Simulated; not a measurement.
# Simulated STM of W(321), part 2 of 3

Aim: Tersoff-Hamann images and vacuum spectra of W(321).

Plane-wave DFT, PBE-D3(BJ), built-in PAW (the session's first sound run).

So far. Step 2 (Relaxing the slab): The work function of the upper face is 4.43 eV.

## 3. Band densities for the images

This step: plane-wave DFT, PBE-D3(BJ), built-in PAW; Tersoff-Hamann images.

In the Tersoff-Hamann model the current follows the density of the states between the Fermi level and the bias, at the tip's place. That density is a faint tail, so the mesh is dense, empty bands are added and converged tightly, and narrow windows give the spectrum.

input.yaml

```yaml
crystal:
  lattice:
    - [2.73664028, 0.0, 0.0]
    - [-0.91221343, 6.8263802, 0.0]
    - [0.0, 0.0, 25.4454552444]
  atoms:
    - { symbol: W, position: [0.64285714, 0.92857143, 0.3340478651] }
    - { symbol: W, position: [0.85714286, 0.57142857, 0.3672382921] }
    - { symbol: W, position: [0.07142857, 0.21428571, 0.400428719] }
    - { symbol: W, position: [0.2992484128, 0.858416496, 0.4299046892] }
    - { symbol: W, position: [0.5201737337, 0.5034086403, 0.4641765551] }
    - { symbol: W, position: [0.723403434, 0.1434860758, 0.4990682893] }
    - { symbol: W, position: [0.9353323861, 0.7879712434, 0.5316575584] }
    - { symbol: W, position: [0.1562736186, 0.4296883072, 0.5646509149] }
    - { symbol: W, position: [0.3595888957, 0.0711350622, 0.6001338717] }
    - { symbol: W, position: [0.6080156667, 0.7190330616, 0.6281729968] }
    - { symbol: W, position: [0.839929692, 0.3678829037, 0.6578411043] }
kpoints:
  mp_grid: { grid: [22, 10, 1] }
hamiltonian:
  xc: pbe
  dispersion: d3bj
scf:
  occupations: { method: fermi_dirac, width: 0.05 }
  convergence: { dr2_threshold: 1.0e-09 }
  n_extra_bands: 23
efield:
  axis: 3
  dipole_correction: true
  ramp_position: 0.97
  ramp_width: 0.06
output:
  band_densities:
    - { e_range: [-0.05, 0] }
    - { e_range: [-0.4, 0] }
    - { e_range: [-1.2, 0] }
    - { e_range: [0, 0.05] }
    - { e_range: [0, 0.4] }
    - { e_range: [0, 1.2] }
    - { e_range: [-2.0, -1.8] }
    - { e_range: [-1.8, -1.6] }
    - { e_range: [-1.6, -1.4] }
    - { e_range: [-1.4, -1.2] }
    - { e_range: [-1.2, -1.0] }
    - { e_range: [-1.0, -0.8] }
    - { e_range: [-0.8, -0.6] }
    - { e_range: [-0.6, -0.4] }
    - { e_range: [-0.4, -0.2] }
    - { e_range: [-0.2, 0.0] }
    - { e_range: [0.0, 0.2] }
    - { e_range: [0.2, 0.4] }
    - { e_range: [0.4, 0.6] }
    - { e_range: [0.6, 0.8] }
    - { e_range: [0.8, 1.0] }
    - { e_range: [1.0, 1.2] }
    - { e_range: [1.2, 1.4] }
    - { e_range: [1.4, 1.6] }
    - { e_range: [1.6, 1.8] }
    - { e_range: [1.8, 2.0] }
  band_residual_tolerance: 0.0001
  dos: { projected: true, e_range: [-5, 4] }
  write_potential: true
  write_density: true
  volumetric_format: npy
```

Command:

```console
> dft run input.yaml --threads 4 --pin off --max-ram 6144MiB --backend cpu --events-out ev --progress --plain --runs-dir out
```

Numbers of over 12 decimals in the logs are rounded to 6 here.

What it wrote:

```text
[...]
Crystal: 11 atoms, lattice volume = 475.355 Å³
Basis set: ecut = 420 eV, 9363 PW (Γ)
Bands: 100, of which v1, the nominal top of the filled ones, is band 77 counted from 1 (76 counted from 0)
Symmetry: 1 space group operations
[...]
k-points: 112 of 220 (time reversal used)
[...]
SCF iter   1: F=—  HF=-114230.298601 eV  |F-HF|=—  |Δ(HF+E_count)|=         —  Δρ=7.21e-3  dr2=3.06e0  ethr=1.77e-3  p=-0.005 e·Å  D=-1.73e-3 V/Å  ΔV_dip=0.04 eV  dr2_dipole=7.84e-3  V_vac-E_F(+/−)=4.62/4.57 eV  ⟨swp⟩=9.1  Hψ=52437  notcnv=0  defer=440
[...]
SCF iter  11: F=-114230.190550 eV  HF=-114230.190550 eV  |F-HF|=1.16e-10  |Δ(HF+E_count)|=  2.04e-10  Δρ=7.97e-8  dr2=5.36e-11  ethr=1.00e-12  p=-0.006 e·Å  D=-2.40e-3 V/Å  ΔV_dip=0.06 eV  dr2_dipole=6.99e-13  V_vac-E_F(+/−)=4.43/4.37 eV  ⟨swp⟩=2.2  Hψ=19345  notcnv=0
SCF 1 converged in 11 iterations: F = -114230.190550 eV  dr2 = 5.36e-11
[...]
NSCF: frozen V_eff on 47 k-points
efield: sawtooth ramp at fractional position 0.9700 (kept from the solve that this one continues, or follows in the run), width 0.0600; the density the first Hamiltonian is built on has a dipole p = -0.006 e·Å; the dipole correction subtracts the counter field D = -2.40e-3 V/Å, which shifts the + side's vacuum level by +0.06 eV against the − side's; the planar-averaged density in the ramp window peaks in size at 3.0e-6 e/Å³
WARN: The output density's exchange-correlation potential varies sharply where the density is thin. Do not read a vacuum level from v_tot or v_xc, or from such a field of the output density. On a cell that repeats whose density bears no net charge and no dipole along the vacuum's axis use v_es (v_loc + v_h of the components); under efield.dipole_correction with no amplitude use v_es + v_field, which holds any externa [...]
SCF converged after 11 iterations
Free energy (F): -114230.190550 eV
[...]
Internal energy: -114230.123883 eV  (E = F + TS)
E sigma→0 (E₀):  -114230.157216 eV
Entropy (-TS):   -0.066667 eV (-6.061 meV/atom)
Fermi energy:    5.555594 eV
Dipole field:    D = -0.002402 V/Å  (p = -0.006309 e·Å, saw-weighted, corrected)
Work function:   Φ+ = 4.4303 eV   Φ− = 4.3692 eV
[...]
--- Band table (eV; the first three rows and the last of 112) ---
  k-point 0: bands = [... 73 lower, 4.4268, 4.6963, 5.0480, 5.3147, 5.4420, 5.6902, 6.1280, 6.1704, ... 19 higher]
  k-point 1: bands = [... 73 lower, 4.4590, 4.7070, 5.0249, 5.3127, 5.4277, 5.7729, 6.2017, 6.2748, ... 19 higher]
  k-point 2: bands = [... 73 lower, 4.5109, 4.6534, 5.0792, 5.1994, 5.6408, 5.9104, 6.3572, 6.4731, ... 19 higher]
  k-point 111: bands = [... 73 lower, 5.1630, 5.8989, 5.9548, 6.1482, 6.3733, 6.5726, 6.6737, 6.9036, ... 19 higher]
--- Band densities, each state counted as filled ---
  window                                       electrons  max residual (eV)  cut levels
  e_range: [-0.05, 0]                           0.372727             3.0e-6           0
  e_range: [-0.4, 0]                            3.018182             3.3e-6           0
  e_range: [-1.2, 0]                            9.981818             3.3e-6           0
  e_range: [0, 0.05]                            0.509091             9.5e-6           0
  e_range: [0, 0.4]                             3.600000             4.9e-5           0
  e_range: [0, 1.2]                            11.500000             5.0e-5           0
  e_range: [-2, -1.8]                           2.672727             2.0e-6           0
  e_range: [-1.8, -1.6]                         2.909091             2.0e-6           0
  e_range: [-1.6, -1.4]                         2.745455             2.0e-6           0
  e_range: [-1.4, -1.2]                         2.290909             2.1e-6           0
  e_range: [-1.2, -1]                           2.009091             2.2e-6           0
  e_range: [-1, -0.8]                           1.790909             2.9e-6           0
  e_range: [-0.8, -0.6]                         1.563636             2.9e-6           0
  e_range: [-0.6, -0.4]                         1.600000             2.9e-6           0
  e_range: [-0.4, -0.2]                         1.572727             3.0e-6           0
  e_range: [-0.2, 0]                            1.445455             3.3e-6           0
  e_range: [0, 0.2]                             1.709091             4.9e-5           0
  e_range: [0.2, 0.4]                           1.890909             4.9e-5           0
  e_range: [0.4, 0.6]                           2.000000             5.0e-5           0
  e_range: [0.6, 0.8]                           1.809091             3.6e-5           0
  e_range: [0.8, 1]                             1.690909             3.4e-5           0
  e_range: [1, 1.2]                             2.400000             3.5e-5           0
  e_range: [1.2, 1.4]                           2.290909             3.5e-5           0
  e_range: [1.4, 1.6]                           2.690909             3.5e-5           0
  e_range: [1.6, 1.8]                           2.809091             3.4e-5           0
  e_range: [1.8, 2]                             2.909091             3.5e-5           0
```

Wall time 5.1 min (4 threads of AMD EPYC 7B13 (Zen 3), shared host); peak memory 5.1 GiB.

Numbers from this step:

```yaml
energy_at_zero_smearing: -114230.1572 eV
work_function_upper_face: 4.430 eV
work_function_lower_face: 4.369 eV
dipole_along_the_normal: -0.006309 e·Å
decay_constant_at_minus_0p05_v: 1.147 Å⁻¹
decay_constant_at_minus_0p4_v: 1.131 Å⁻¹
decay_constant_at_minus_1p2_v: 1.169 Å⁻¹
decay_constant_at_plus_0p05_v: 1.149 Å⁻¹
decay_constant_at_plus_0p4_v: 1.086 Å⁻¹
decay_constant_at_plus_1p2_v: 1.037 Å⁻¹
step_between_the_vacuum_levels: 0.06111 eV
```

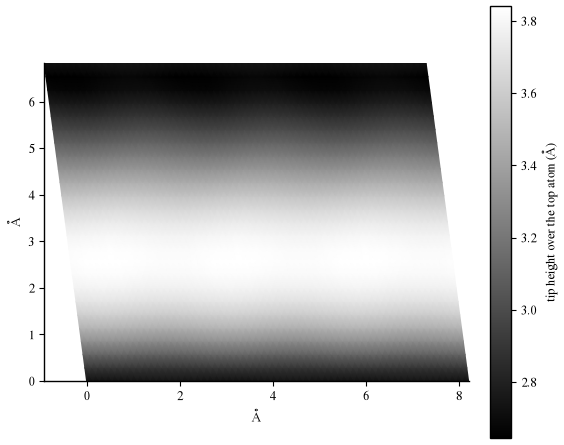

Tip height over the top atom over a1 and a2. Constant current at the density 1.143e-05 e/Å^3, sample bias +0.05 V. The cell is repeated, with its origin at the lower left corner.

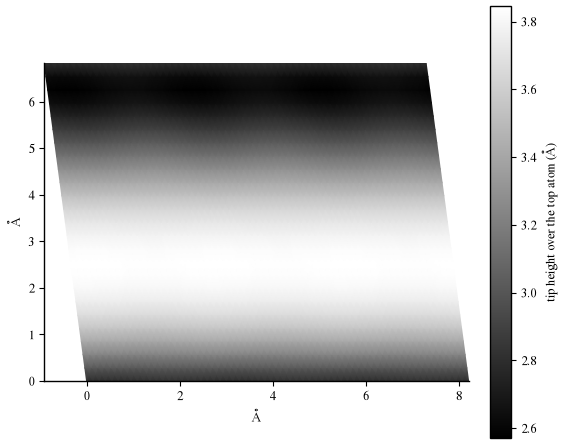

Tip height over the top atom over a1 and a2. Constant current at the density 4.006e-04 e/Å^3, sample bias +1.2 V. The cell is repeated, with its origin at the lower left corner.

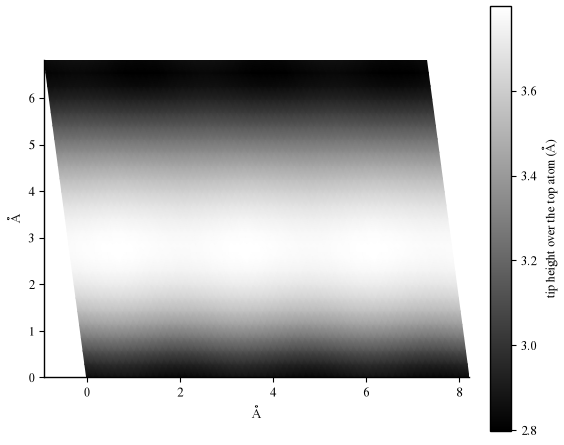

Tip height over the top atom over a1 and a2. Constant current at the density 7.512e-05 e/Å^3, sample bias -0.4 V. The cell is repeated, with its origin at the lower left corner.

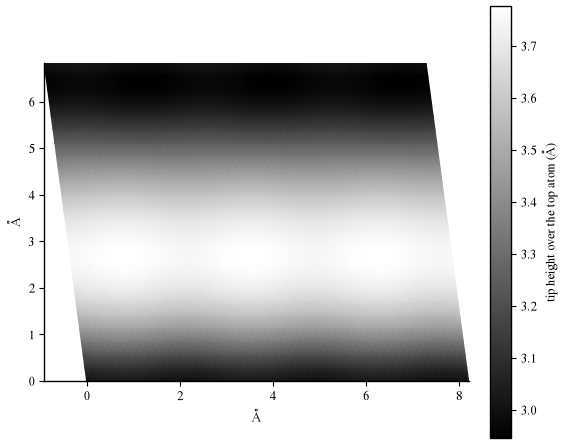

Tip height over the top atom over a1 and a2. Constant current at the density 1.590e-04 e/Å^3, sample bias -1.2 V. The cell is repeated, with its origin at the lower left corner.

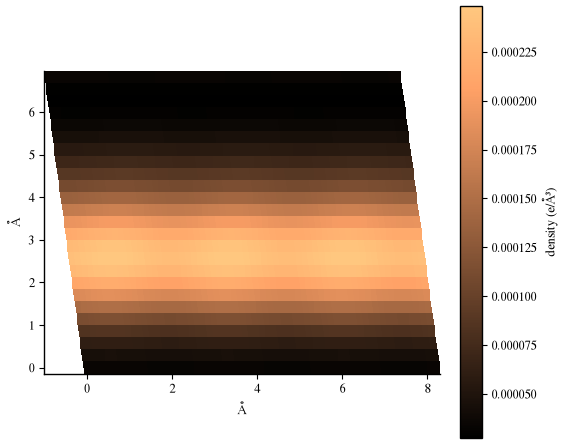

Density over a1 and a2. Constant height 3.5 Å over the top atom, sample bias +0.4 V. The cell is repeated, with its origin at the lower left corner.

Local density of states 4 A over the top atom against energy, zero at the Fermi level; values in e/(Å³ eV):

```tsv
energy (eV)	mean over the cell	over W (atom 11)
-1.90	7.9e-6	1.3e-5
-1.70	9.6e-6	1.5e-5
-1.50	1.5e-5	2.5e-5
-1.30	1.8e-5	3.1e-5
-1.10	2.3e-5	4.1e-5
-0.90	2.8e-5	5.1e-5
-0.70	3.1e-5	5.2e-5
-0.50	4.4e-5	6.9e-5
-0.30	5.5e-5	9.4e-5
-0.10	6.7e-5	1.2e-4
-0.03	6.3e-5	1.2e-4
0.03	7.3e-5	1.5e-4
0.10	8.5e-5	1.6e-4
0.30	1.1e-4	2.2e-4
0.50	1.2e-4	2.5e-4
0.70	1.1e-4	2.1e-4
0.90	1.0e-4	2.1e-4
1.10	1.8e-4	3.6e-4
1.30	1.9e-4	3.7e-4
1.50	1.3e-4	2.5e-4
1.70	1.9e-4	3.7e-4
1.90	1.9e-4	3.7e-4
```

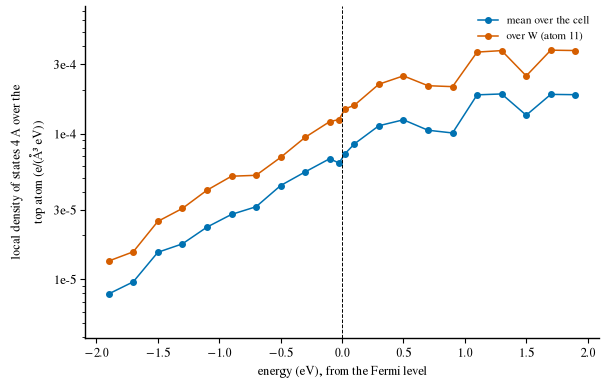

Local density of states 4 A over the top atom, plotted against energy.

States from -0.05 to 0 eV. The planar mean of the window's density by height over the top atom:

```tsv
height over the top atom (Å)	planar mean of the window's density (e/Å³)
1.50	6.6e-4
1.75	4.2e-4
2.00	2.6e-4
2.25	1.5e-4
2.50	9.0e-5
2.75	5.2e-5
3.00	3.0e-5
3.25	1.7e-5
3.50	9.8e-6
3.75	5.6e-6
4.00	3.1e-6
4.25	1.8e-6
4.50	9.9e-7
4.75	5.5e-7
5.00	3.1e-7
5.25	1.7e-7
5.50	9.5e-8
5.75	5.3e-8
6.00	2.9e-8
6.25	1.6e-8
6.50	9.0e-9
6.75	5.0e-9
7.00	2.8e-9
```

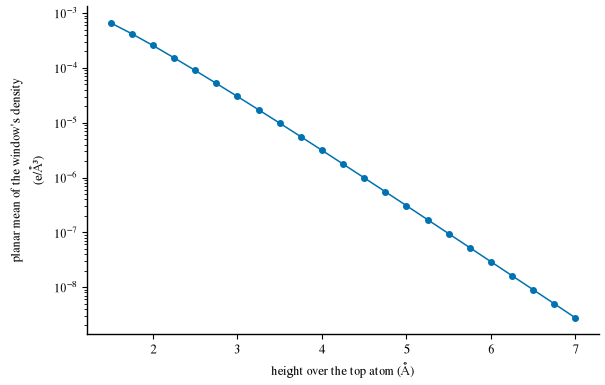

Planar mean of the window's density, plotted against height over the top atom.

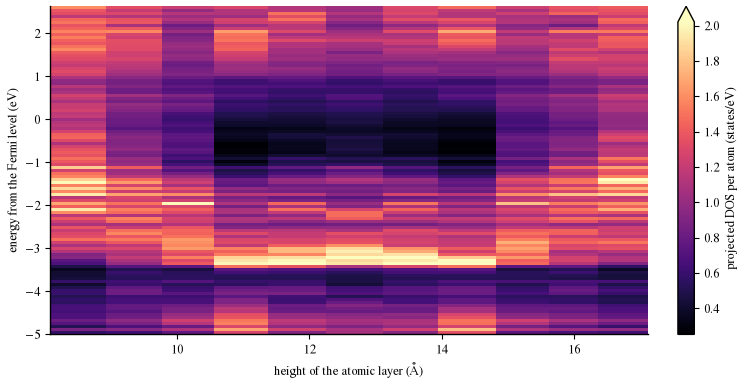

Projected DOS per atom over height of the atomic layer and energy from the Fermi level. Layers: W W W W W W W W W W W from below.

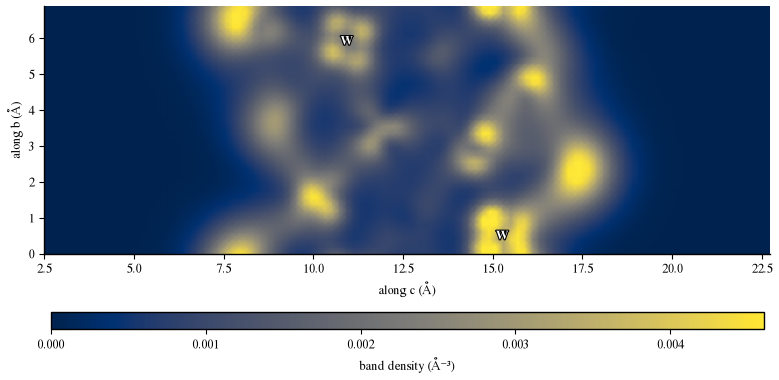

Band density in the cb plane at fractional x = 0.299, with atoms of W within 0.2 Å of it. The far vacuum is left out of the map.

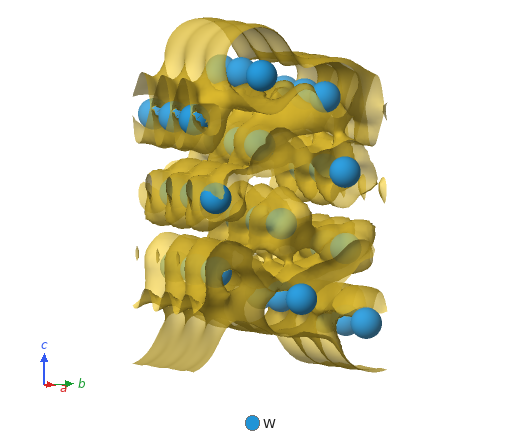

Surface of band density = 0.0015 Å⁻³, which holds about 70 % of the integral of its size. 3×1×1 cells are drawn.

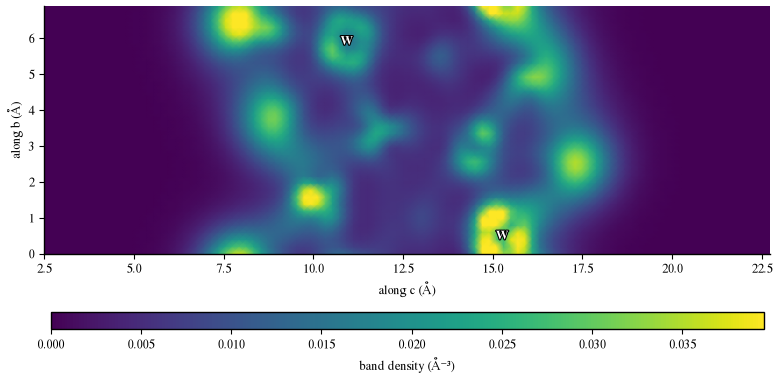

Band density in the cb plane at fractional x = 0.299, with atoms of W within 0.2 Å of it. The far vacuum is left out of the map.

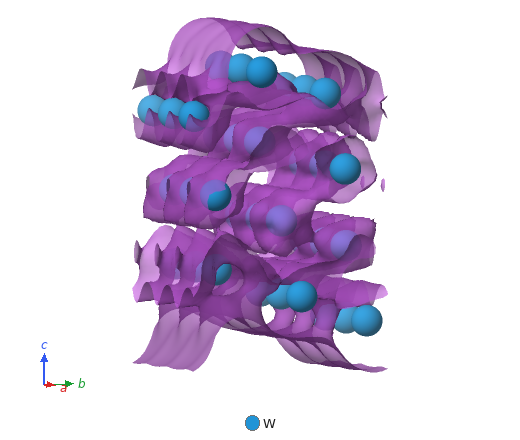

Surface of band density = 0.012 Å⁻³, which holds about 70 % of the integral of its size. 3×1×1 cells are drawn.

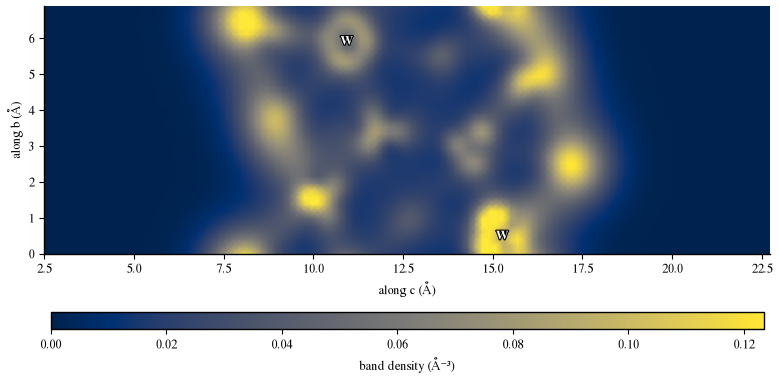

Band density in the cb plane at fractional x = 0.299, with atoms of W within 0.2 Å of it. The far vacuum is left out of the map.

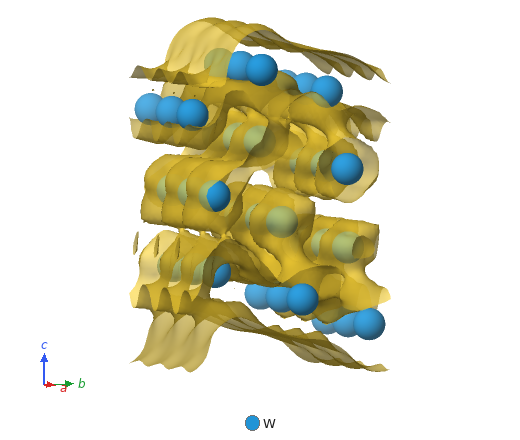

Surface of band density = 0.041 Å⁻³, which holds about 70 % of the integral of its size. 3×1×1 cells are drawn.

By hand: a state at energy E under a flat barrier decays with κ = 0.512 √(barrier in eV) Å⁻¹. For the window at +0.05 V the mean barrier is 4.43 − (+0.03) = 4.41 eV, so κ = 1.08 Å⁻¹ for states at the zone centre; the fit gives 1.15 Å⁻¹. It is larger, as for states with momentum along the surface, which decay faster.

Over the biases and setpoints the corrugation runs from 0.84 to 1.3 Å.

## 4. Varying the input

A run with a changed input: it repeats the earlier run that gave the images with kpoints.mp_grid.grid from [22, 10, 1] to [6, 3, 1]; its output block differs too.

input.yaml, the sections that differ from step 3:

```yaml
kpoints:
  mp_grid: { grid: [6, 3, 1] }
output:
  band_densities: [{ e_range: [-0.4, 0] }, { e_range: [0, 0.4] }]
  write_potential: true
  write_density: true
  volumetric_format: npy
# crystal, hamiltonian, scf, efield: as in step 3
```

What it wrote:

```text
[...]
Crystal: 11 atoms, lattice volume = 475.355 Å³
Basis set: ecut = 420 eV, 9363 PW (Γ)
Bands: 100, of which v1, the nominal top of the filled ones, is band 77 counted from 1 (76 counted from 0)
Symmetry: 1 space group operations
[...]
k-points: 10 of 18 (time reversal used)
[...]
SCF iter   1: F=—  HF=-114230.288982 eV  |F-HF|=—  |Δ(HF+E_count)|=         —  Δρ=7.10e-3  dr2=2.74e0  ethr=1.77e-3  p=-0.005 e·Å  D=-1.73e-3 V/Å  ΔV_dip=0.04 eV  dr2_dipole=2.89e-2  V_vac-E_F(+/−)=4.65/4.61 eV  ⟨swp⟩=9.2  Hψ=4652  notcnv=0  defer=45
[...]
SCF iter  11: F=-114230.193981 eV  HF=-114230.193981 eV  |F-HF|=5.82e-11  |Δ(HF+E_count)|=   1.75e-9  Δρ=2.18e-7  dr2=5.51e-10  ethr=1.00e-12  p=-0.009 e·Å  D=-3.38e-3 V/Å  ΔV_dip=0.09 eV  dr2_dipole=9.05e-13  V_vac-E_F(+/−)=4.52/4.44 eV  ⟨swp⟩=14.0  Hψ=3662  notcnv=0
SCF 1 converged in 11 iterations: F = -114230.193981 eV  dr2 = 5.51e-10
[...]
SCF converged after 11 iterations
Free energy (F): -114230.193981 eV
[...]
Internal energy: -114230.142369 eV  (E = F + TS)
E sigma→0 (E₀):  -114230.168175 eV
Entropy (-TS):   -0.051612 eV (-4.692 meV/atom)
Fermi energy:    5.487787 eV
Dipole field:    D = -0.003375 V/Å  (p = -0.008866 e·Å, saw-weighted, corrected)
Work function:   Φ+ = 4.5228 eV   Φ− = 4.4370 eV
[...]
--- Band table (eV; the first three rows and the last of 10) ---
  k-point 0: bands = [... 73 lower, 4.4052, 4.6769, 5.0254, 5.3003, 5.4237, 5.6757, 6.1260, 6.1625, ... 19 higher]
  k-point 1: bands = [... 73 lower, 4.5358, 4.8128, 5.1437, 5.2959, 5.9318, 6.1129, 6.3567, 6.6175, ... 19 higher]
  k-point 2: bands = [... 73 lower, 4.3697, 4.5435, 4.6270, 4.8040, 5.2089, 5.3339, 5.6372, 5.7200, ... 19 higher]
  k-point 9: bands = [... 73 lower, 5.2888, 5.8859, 6.0030, 6.1403, 6.3818, 6.6055, 6.7524, 6.9674, ... 19 higher]
--- Band densities, each state counted as filled ---
  window                                       electrons  max residual (eV)  cut levels
  e_range: [-0.4, 0]                            4.111111             2.6e-6           0
  e_range: [0, 0.4]                             3.222222             2.6e-5           0
```

Wall time 17 s (4 threads); peak memory 1.4 GiB; 64 s of CPU time.

```tsv
quantity	this run	earlier run	difference
work function, upper face (eV)	4.523	4.430	0.093
work function, lower face (eV)	4.437	4.369	0.068
dipole along the normal (e·Å)	-0.008866	-0.006309	-0.0026
decay constant at -0.4 V (Å⁻¹)	1.144	1.131	0.013
corrugation at -0.4 V, setpoint from 3.5 Å (Å)	0.9996	1.002	-0.0023
decay constant at +0.4 V (Å⁻¹)	1.120	1.086	0.034
corrugation at +0.4 V, setpoint from 3.5 Å (Å)	1.191	1.163	0.028
```

What moves beyond 0.01 in its unit (for the dipole 0.5 % and 5e-5 e·Å, for corrugations under 0.1 Å a tenth of their size): dipole along the normal (-0.00256 e·Å), work function, upper face (+0.0926 eV), work function, lower face (+0.0678 eV), decay constant at +0.4 V (+0.0336 Å⁻¹) and corrugation at +0.4 V, setpoint from 3.5 Å (+0.0281 Å), among others.

The change shows in the results, which are not taken further.

[end of part 2 of 3]

[Logs are printed without paths, hosts, clocks, repeated set-up lines and the standing remarks that a program may print on its own settings, such as how far it seeks lower states.]

[Hosts, paths, dates, database ids (printed as entryN), source tags and the programs' standing remarks are cut or masked in the printed files.]
